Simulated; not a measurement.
```xyz
7
charge 0, multiplicity 1
F    -1.3404    0.7858    1.8300
B    -1.2864    0.5762    0.5146
O    -0.1836    0.0702   -0.0258
Al    1.2774   -0.5797   -0.5664
H    -2.2530    0.8595   -0.1336
H     1.3861   -2.1505   -0.6217
H     2.3998    0.4384   -0.9971
```

Work out the structure from the coordinates.

Formula AlBFH3O. This geometry has Cs symmetry. Coordination: 1 B trigonal planar; 1 O linear; 1 Al trigonal planar.

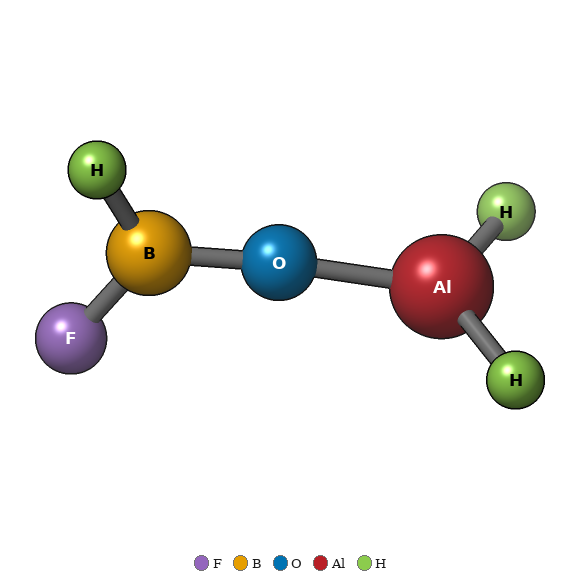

Source: calculation with the program.

The CCSD(T)/def2-TZVPP run behind this (7 atoms in its input) took 70 s on 2 threads of AMD EPYC 7571. The host was shared, and the program was a development build.
